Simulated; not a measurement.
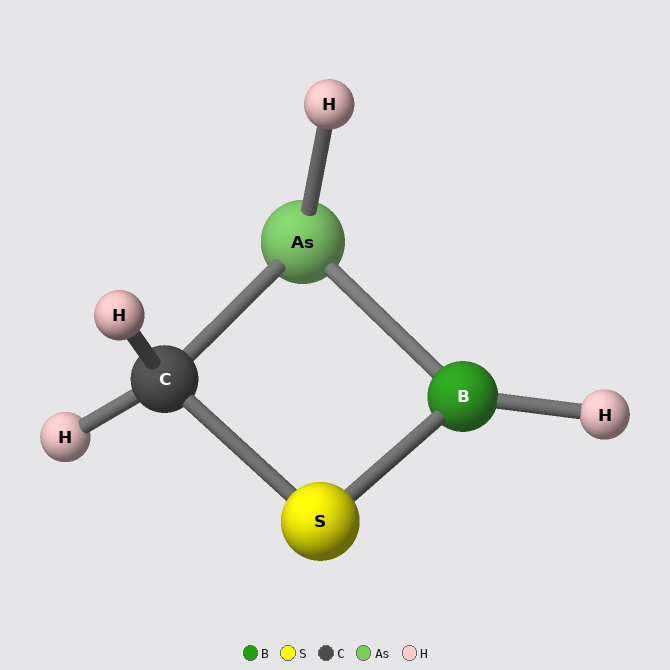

The picture shows the input geometry.

Input:

```yaml
crystal:
  periodic: [false, false, false]
  atoms:
    - {symbol: B, position_ang: [-1.235020, 0.276415, -0.686153]}
    - {symbol: S, position_ang: [-0.252551, 1.528732, 0.086798]}
    - {symbol: C, position_ang: [1.030311, 0.278036, 0.389403]}
    - {symbol: As, position_ang: [0.183098, -1.187036, -0.690596]}
    - {symbol: H, position_ang: [-2.345093, 0.395222, -1.094865]}
    - {symbol: H, position_ang: [1.100275, 0.042665, 1.449673]}
    - {symbol: H, position_ang: [2.004114, 0.590811, 0.014479]}
    - {symbol: H, position_ang: [-0.393034, -1.981945, 0.475462]}
basis:
  gaussian: {orbitals: def2-SVP}
hamiltonian: {xc: {name: r2SCAN}, dispersion: d4}
md: {timestep: 2 fs, n_steps: 50, ensemble: nvt_nose_hoover, temperature: 500, initial_velocities: maxwell_boltzmann, seed: 342}
```

It was started with:

```sh
dft run in.yaml --threads 2 --pin off --events-out ev --progress --plain --max-ram 4352MiB
```

Result (its end):

```
mean field -73440.73475843 eV, -2698.8972224544 hartree, gradient 1.3e-5 eV, S^2 0.000000; 1 other end points of the search recorded, 0 dependent functions left out
the calculation of the forces begins
reference -73440.73476703 eV, -2698.8972227705 hartree; 32, 32 occupied and 66, 66 virtual orbitals, 1112 factors
md step    50: t =   100.00 fs  T =   309.9 K  F+E_penalty+E_count = -73440.78293994 eV  E_kin = 0.240366 eV  conserved = -73440.65386954 eV  (31 SCF iters, 3 dispersion substeps)
Total energy: -73440.78294854 eV, -2698.8989934082 hartree
Atom 0 at    -1.223513     0.191851    -0.760031 Å, force     1.213576     1.839426     1.456505 eV/Å
Atom 1 at    -0.249094     1.558581     0.117081 Å, force    -0.991910    -1.093823    -0.915887 eV/Å
Atom 2 at     1.051242     0.298173     0.375710 Å, force    -0.915357    -1.331419     1.038837 eV/Å
Atom 3 at     0.174823    -1.186793    -0.687929 Å, force     0.583478    -1.305920     0.744011 eV/Å
Atom 4 at    -2.276911     0.293661    -1.224826 Å, force    -1.140679     0.171015    -0.441221 eV/Å
Atom 5 at     1.184167    -0.027582     1.452737 Å, force     0.009132     0.601831    -0.948651 eV/Å
Atom 6 at     1.973119     0.549430    -0.111413 Å, force     0.953412     0.434552    -0.099762 eV/Å
Atom 7 at    -0.381792    -2.069281     0.522317 Å, force     0.288348     0.684338    -0.833832 eV/Å
Dipole moment:     0.106351    -0.121998     0.128112 e Å
```

Self-consistency was reached.

Cost: the run behind this (8 atoms in its input) took 2.9 min on 2 threads of Arm Neoverse V1. The host was shared, so the time is rough. The program was a development build.
